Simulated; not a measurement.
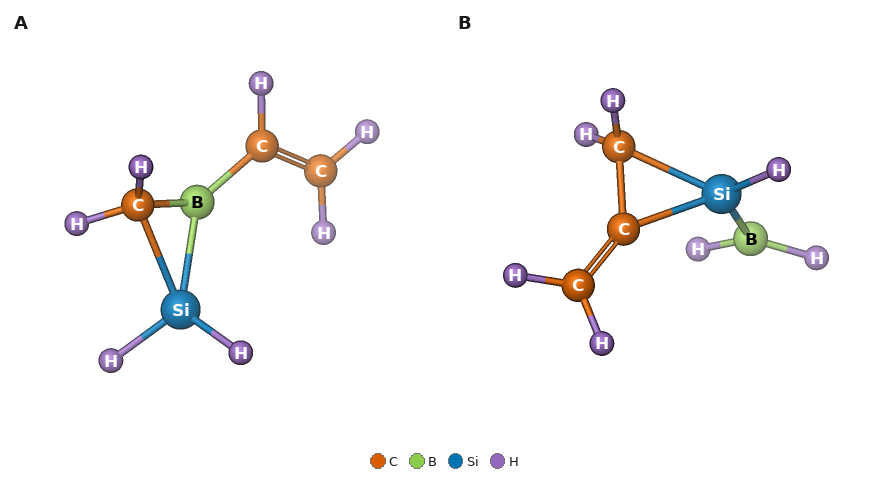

Atoms fade into the background with distance from the viewer. Computed geometry: PBE0-D4/def2-TZVP optimisation. No frequency run is at hand to confirm it as a minimum.

**How are A and B related: the same structure turned, mirror images, conformers, diastereomers or constitutional isomers?**

They are constitutional isomers of C3H7BSi: A is C=CB1C[SiH2]1, B is B[Si@H]1CC1=C

Of two timed runs behind this (PBE0-D4/def2-TZVP relaxation), the shorter took 25 s of wall time and the longer 40 s, on 4 threads of Arm Neoverse V2. Shared hosts; development build.
